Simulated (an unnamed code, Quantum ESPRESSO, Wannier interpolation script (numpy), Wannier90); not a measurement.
# 2H PtSeTe monolayer: intrinsic spin Hall effect, part 3 of 3

Aim: the intrinsic spin Hall conductivity of 2H PtSeTe monolayer and its change with filling.

Quantum ESPRESSO and Wannier90; PBE, plane waves, spinors with spin–orbit coupling; Wannier interpolation.

So far. Step 4 (SCF on spinors): The run, held to time reversal, converged; its Fermi energy lies at 1.62 eV on this program's zero.

**10. Interpolation on dense meshes**

Level of this step: Wannier interpolation of PBE plane-wave DFT on spinors with spin-orbit coupling, PseudoDojo norm-conserving fully relativistic potentials; rigid bands, intrinsic parts (Wannier interpolation script (numpy)).

Now the model is summed over the zone. Several meshes show the convergence; the finer ones use the symmetry of the state to skip equivalent points.

A script takes Wannier90's subspace and gauge as they are, with no iterations of its own, and reads the exact spin matrices. Pairs of states closer than 0.02 eV are damped in the spin and orbital sums (the key broadening serves the optics alone). Meshes are rounded to multiples of the Wannier mesh, and the results are averaged over the point group, which imposes its zeros and equalities. The cell holds 16.4 Å along the normal, vacuum included. Logs give S/cm of that cell; tables and results give the sheet's conductance, and components with a current or field along the normal have no meaning.

Input file berry.in:

```
seed = w
model = wannier90
reduce_mesh = true
fermi_energy = 1.61940
temperature = 100
threads = 4
electrons = 22
meshes = 48 48 1  108 108 1  160 160 1
outer_window = -13.01 19.18
frozen_window = -13.01 3.91
broadening = 0.2
plane = -0.5 -0.5 -0.0  1 0 0  0 1 0
plane_points = 61
node_window = 0.2
node_mesh = 14
```

On the command line:

```console
> python berry.py berry.in
```

Log:

```text
Wannier interpolation of Berry-phase quantities

 bands 94, functions 28, k-points 16 (4 4 1), neighbours 8
 states in the outer window: 84 to 92; frozen: 26 to 26
 subspace: Omega_I = 33.1672 A^2 [...]; least singular value of the projections 3.45e-01; [...]; share on the trial orbitals 0.9409
 total spread 45.8422 A^2
   n      centre (A)                     spread (A^2)
   1   -0.0003    0.0002    7.6566     1.9767
   2   -0.0003    0.0002    7.6566     1.9767
   3    0.0000    0.0000    8.2241     1.0471
   4    0.0000    0.0000    8.2241     1.0471
   5    0.0000   -0.0039    8.2204     1.0306
   6    0.0000   -0.0039    8.2204     1.0306
[...]
sums are averaged over 12 operations of the point group (6 with time reversal)
 Fermi level of the model for 22 electrons at 100 K: 1.6684 eV (+49 meV from the typed one)
 model ready after 1 s

 anomalous Hall conductivity at the Fermi level (S/cm)
   mesh            T = 0: yz          zx          xy    |  T: yz          zx          xy       seconds   points summed
   48   48    1          0.0         0.0         0.0  |         0.0         0.0         0.0       1.6      2304
  108  108    1          0.0         0.0         0.0  |         0.0         0.0         0.0       0.9      1200
  160  160    1          0.0         0.0         0.0  |         0.0         0.0         0.0       1.8      2464
 mesh 48 48 1: spin Hall z:xy x:yz y:zx      92.1     -24.9      -8.9; orbital     717.4    -156.3      19.0; Nernst   0.000   0.000   0.000
 mesh 108 108 1: spin Hall z:xy x:yz y:zx      69.7     -22.6      12.1; orbital     743.7    -152.1       5.0; Nernst   0.000   0.000   0.000
 mesh 160 160 1: spin Hall z:xy x:yz y:zx      70.8     -22.8       9.9; orbital     740.6    -152.1      -0.4; Nernst   0.000   0.000   0.000
 largest part removed by the averaging on the shifted mesh 48 48 1 (noise of model and mesh): ahc 0, shc 88, ohc 112

 at the Fermi level, T = 100 K: states below 22.000, density of states 2.856 /eV a cell
[...]
plasma energies xx yy zz (eV):    2.224    2.224    0.000
[...]
spin Hall conductivity ((hbar/e) S/cm); rows current, columns field
   x        35.7        0.0        0.0
             0.0      -35.7      -22.8
             0.0       -9.9        0.0
   y         0.0      -35.7       22.8
           -35.7        0.0        0.0
             9.9        0.0        0.0
   z         0.0       70.8        0.0
           -70.8        0.0        0.0
             0.0        0.0        0.0
 orbital (atom-centred) Hall conductivity ((hbar/e) S/cm); rows current, columns field
   x        69.1        0.0        0.0
             0.0      -69.1     -152.1
             0.0        0.4        0.0
   y         0.0      -69.1      152.1
           -69.1        0.0        0.0
            -0.4        0.0        0.0
   z         0.0      740.6        0.0
          -740.6        0.0        0.0
             0.0        0.0        0.0
 Berry curvature dipole D_ab:   0.0000  -0.0141   0.0000   0.0141   0.0000   0.0000   0.0000   0.0000   0.0000

[...]
curvature map on 61 x 61 points: largest |Omega| x y z (A^2)       27.4       37.4      420.3

 touching points of neighbouring bands within 0.2 eV: 1 found (0 s; the search isn't exhaustive)
    k (fractional)              lower band  E-EF (eV)  Chern number
   0.0000   0.0000   0.0000       19       0.178 line or unresolved

 done after 9 s
```

Run time: 9.2 s. Hardware: 4 threads of Arm Neoverse N1, shared host; peak memory 0.14 GiB; 23 s of CPU time.

Counting electrons on the dense mesh moves the Fermi energy by +49 meV from the typed one; the mesh and smearing of the self-consistent run and the miss of the model all enter. All sums of the script use the moved value.

The model follows the run's bands within 1.5 eV of the Fermi energy to 25 meV r.m.s. and 103 meV at worst, inside the 50 and 400 meV that were set as limits.

On the meshes from coarse to fine the spin Hall component z:xy at 100 K reads 0.391, 0.296 and 0.300 (hbar/e) e²/h. The last step changes it by about 2 %.

T = 100 K, mesh [160, 160, 1]. The spin Hall conductivity, z:xy by shift of the Fermi energy, zero at the neutral filling:

```
shift of the Fermi energy (eV)  spin Hall conductivity, z:xy ((hbar/e) e²/h)
                          -1.4                                         0.372
                          -1.2                                         0.204
                          -1.0                                         0.105
                          -0.8                                           0.1
                          -0.6                                        0.0400
                          -0.4                                         0.268
                          -0.2                                         0.731
                           0.0                                         0.300
                           0.2                                         0.842
                           0.4                                          0.58
                           0.6                                         0.746
                           0.8                                          1.37
                           1.0                                          2.62
                           1.2                                         0.579
                           1.4                                        -0.035
```

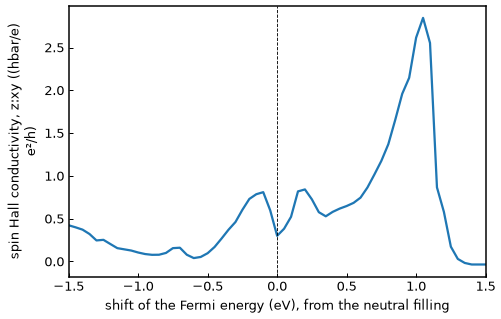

Spin Hall conductivity, z:xy against shift of the Fermi energy.

The orbital current is built from atom-centred L of all projected shells; its size, and at times its sign, hang on that choice and on the model.

T = 100 K, mesh [160, 160, 1]. Orbital Hall conductivity, z:xy against shift of the Fermi energy, zero at the neutral filling:

```
shift of the Fermi energy (eV)  orbital Hall conductivity, z:xy ((hbar/e) e²/h)
                          -1.4                                            0.975
                          -1.2                                            0.952
                          -1.0                                            0.769
                          -0.8                                            0.827
                          -0.6                                             2.21
                          -0.4                                             2.43
                          -0.2                                             2.50
                           0.0                                             3.14
                           0.2                                             3.07
                           0.4                                             2.93
                           0.6                                             3.59
                           0.8                                             4.22
                           1.0                                             5.90
                           1.2                                             1.18
                           1.4                                            0.109
```

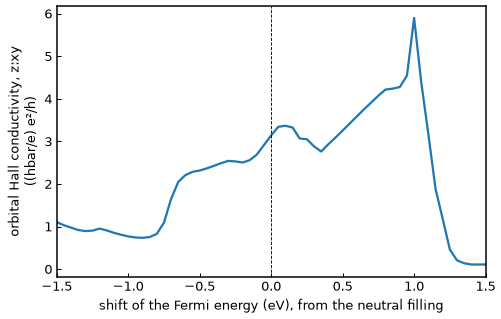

Orbital Hall conductivity, z:xy, plotted against shift of the Fermi energy.

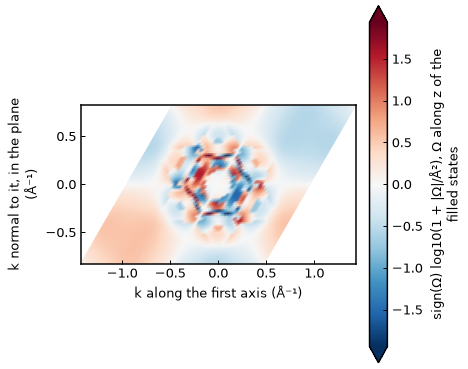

Sign(Ω) log10(1 + |Ω|/Å²), Ω along z of the filled states over k along [1.0, 0.0, 0.0] and k along [0.0, 1.0, 0.0].

**11. Outcome**

| Quantity | Value |
| --- | --- |
| spin Hall conductivity z:xy (spin:current,field) at 100 K | 0.3 (hbar/e) e²/h |
| orbital Hall conductivity z:xy at 100 K, atom-centred L of all projected shells | 3.14 (hbar/e) e²/h |
| Wannier functions | 28, miss along the path 25 meV r.m.s. near the Fermi energy |

In words: The spin Hall conductivity z:xy is 0.3 (hbar/e) e²/h. In doubt: the spin Hall value (on the coarsest mesh the averaging over the point group removed a part that isn't small against it). The curvature is concentrated in small spots (up to 420 Å² on the map), which is why the sums need dense meshes. Only the intrinsic part is computed; wherever there are carriers, scattering adds side-jump and skew parts of either sign.

[Logs and program files are shortened in this print: banners, set-up blocks, solver, clock and traceback lines can be left out without a mark of their own.]

[Logs are printed without paths, hosts, clocks, repeated set-up lines and the standing remarks that a program may print on its own settings, such as how far it seeks lower states.]

[Hosts, paths, dates, database ids (printed as entryN), source tags and the programs' standing remarks are cut or masked in the printed files.]

[Where a cell is said to come from a database of computed structures, the database is the Materials Project.]

[Lattice constants of own cells that a recipe calls measured were typed without a cited source.]

[This study's Quantum ESPRESSO runs used version 7.5.]
